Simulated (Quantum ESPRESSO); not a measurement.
# Band gap under strain: 1T-MgCl₂ monolayer

Runs of 1T-MgCl₂ monolayer, by PBE in Quantum ESPRESSO; each point is a run of its own.

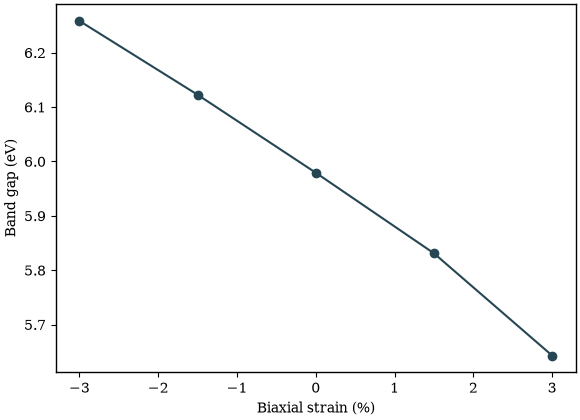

The gap is 5.98 eV in the starting cell, from which the strain counts, 6.26 eV at −3 % and 5.64 eV at +3 %. The gaps are taken between the mesh's k-points, so a finer mesh can make them a little smaller.

| Biaxial strain (%) | Band gap (eV) |
| --- | --- |
| −3 | 6.26 |
| −1.5 | 6.12 |
| 0 | 5.98 |
| 1.5 | 5.83 |
| 3 | 5.64 |

Unless a measurement is named, the values are calculated.

Cost of the run (Quantum ESPRESSO, whole script of 5 runs, PBE, MgCl2, k-mesh 12×12×1, cutoff 40 Ry): 1.9 min of wall time on 2 MPI ranks of AMD EPYC 9R45 (Zen 5), shared host.

[This study's Quantum ESPRESSO runs used version 7.5.]
